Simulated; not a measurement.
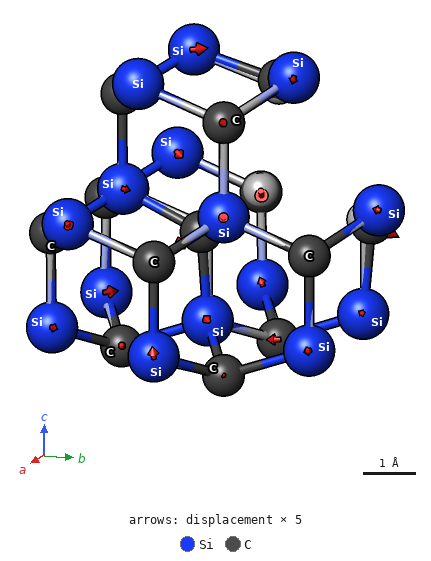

A relaxation of a defect cell of composition Si47C48 (cell charge −2). The starting structure is drawn faded, the final one solid; red arrows show the displacements, magnified 5 times.

A ball-and-stick model of the atoms within 4.2 Å of the atom that moves most (axes of the cell of the calculation (origin shifted)), seen slightly off an axis.

The atoms of the start lie slightly off their symmetric places, so part of the fall in energy undoes that.

These are results of an electronic-structure code, DFT, PBEsol, PAW, plane waves, not measurements. Settings: plane-wave cutoff 420 eV; k-point mesh 1 × 1 × 1; mesh shifted by (0.25, 0.25, 0.25); collinear spin; atoms relaxed in a fixed cell; force threshold 0.03 eV/Å; at most 80 steps.

### Atoms of which element are displaced furthest, and by how much?

Carbon: up to 0.18 Å, against 0.08 Å for silicon.

### Describe the change and its energy.

The energy falls by 2.398 eV per cell of the calculation in 5 geometry steps. The largest force component goes from 2.2 to 0.024 eV/Å. The atom that moves furthest is a C atom (0.18 Å along [3 −2 −1]). Largest moves by element: C 0.18 Å, Si 0.08 Å. The cell stays as it was. Some distances before and after: C–Si 1.913 → 1.807 Å, C–Si 1.883 → 1.801 Å, C–Si 1.914 → 1.837 Å, C–Si 1.834 → 1.894 Å. Among the angles between lasting bonds that change: C–Si–C 110.1° → 115.9°, Si–C–Si 109.0° → 114.3°, C–Si–C 108.2° → 113.2°. The run took 11 s on 1 × NVIDIA GB300 Max-Q with 8 threads of Arm Neoverse-V2, peak memory 1.9 GiB.

Limits of the set-up: the cell is charged, on a uniform background, and energies carry no finite-size correction.
